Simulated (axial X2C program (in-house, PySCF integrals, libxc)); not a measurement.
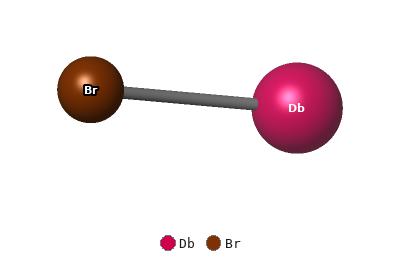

Fig. 1: The molecule at the reference distance of 2.360 Å.

# Relativistic diatomic calculation for DbBr⁺

System: DbBr⁺, single determinant with Ω = 3/2. The distance is the PBE0 minimum at charge 1.
Method: expectation values, HF and Kohn-Sham, two-component X2C with atomic mean-field Coulomb and Gaunt terms, Db dyall-cv3z, Br dyall-cv3z (cores contracted) (axial X2C program (in-house, PySCF integrals, libxc)).

## Input file
```
{"zs": [105, 35], "q": 1, "bas": ["dyall-cv3z", "dyall-cv3z"], "r0": 2.63, "levels": ["PBE0", "HF", "r2SCAN", "PBE", "TPSSh"], "nst": 2}
```

The line is the task of a batch: nuclear charges, charge, bases, the levels to run, a first guess of the distance and further settings. This report covers the levels named above. The log is that of the reference distance, started from orbitals converged before.

The run was one of a batch that the task file lists, launched with:
```bash
python <driver script> task.json out
```

## The program's output
```
two-component X2C + atomic mean field  PBE0
basis functions 324  fitting functions 1530  grid points 5801
iter        total energy     max residual
   1     -42248.157847907     1.93e-05
   2     -42248.157847963     1.72e-05
   3     -42248.157847978     1.24e-05
   4     -42248.157848034     3.46e-06
   5     -42248.157848037     1.55e-06
   6     -42248.157848037     1.03e-06
converged
one-electron -58690.20935472  Coulomb 16391.39645861  exact exchange -177.34265686  xc functional -545.80871031  nuclear repulsion 824.03654667  atomic mean-field constant -50.23013141
```

## Expectation values by level of theory

| quantity | PBE0 | HF | r2SCAN | PBE | TPSSh |
| --- | --- | --- | --- | --- | --- |
| effective field for an electron dipole moment (GV/cm) | −124 | 68.5 | −146 | −58.4 | −73.9 |
| field gradient at the first nucleus (a.u.) | −1.75 | −7.41 | −1.86 | 0.137 | −0.974 |
| field gradient at the second nucleus (a.u.) | 1.45 | 1.61 | 1.39 | 1.28 | 1.37 |
| A∥/gI, first nucleus (MHz) | 1690 | −1310 | 1500 | 1580 | 1570 |
| A∥/gI, second nucleus (MHz) | 24.4 | 49.7 | 37.2 | 28.8 | 25.8 |

Each column comes from one determinant, in a basis with contracted cores. The levels disagree widely: the effective field runs from −146 to 68.5 GV/cm, A∥/gI at the first nucleus runs from −1310 to 1690 MHz, A∥/gI at the second nucleus runs from 24.4 to 49.7 MHz and the field gradient at the first nucleus runs from −7.41 to 0.137 a.u. They may not all have settled in the same state, and these values aren't reliable properties of the molecule.

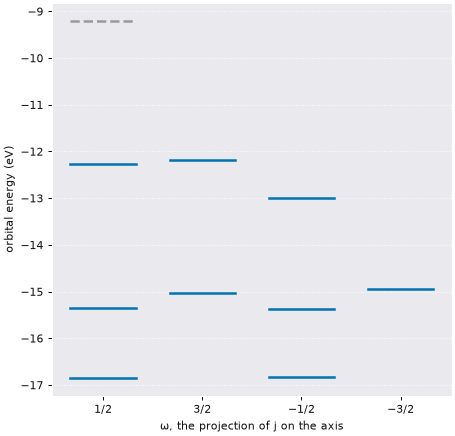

Fig. 2: Orbital energies (PBE0) near the frontier at 2.36 Å, filled (solid) and empty (dashed). The highest filled spinor (3/2; 96 % Db d, 2 % Br p) lies at −12.18 eV, the lowest empty one (1/2; 67 % Db d, 16 % Db p) at −9.21 eV.

## Summary

- outcome: converged; the levels of theory disagree widely
- hardware: 1 thread of Arm Neoverse V1, 24 GiB of memory available, shared host
- wall time: 18 s
- peak memory: 0.81 GiB
